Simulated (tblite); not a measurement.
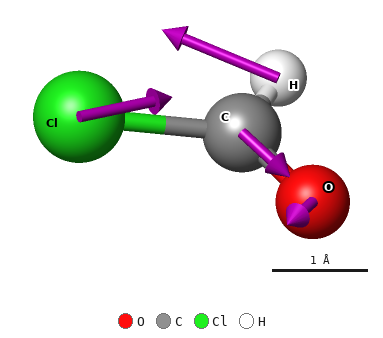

This is a relaxation of CHClO. The starting structure is drawn; purple arrows show the displacements, 20 times their true length. The two geometries are superimposed by the best rigid fit.

The picture is a ball-and-stick view, seen from a free direction.

Method: GFN2-xTB geometry optimisation, gas phase (tblite 0.8.0). 

Q: What did the optimiser do to the structure, and how much energy did it gain?

A: Over 10 geometry steps the energy falls by 1.95 kcal/mol. The largest move after the best rigid fit is that of the H atom, 0.067 Å. Largest moves by element: H 0.067 Å, Cl 0.057 Å, C 0.037 Å, O 0.029 Å. Among the contacts that change: C–Cl 1.765 → 1.737 Å, C–O 1.205 → 1.180 Å, C–H 1.083 → 1.096 Å. Among the angles between lasting bonds that change: O–C–H 119.3° → 126.2°, Cl–C–H 117.4° → 110.6°.
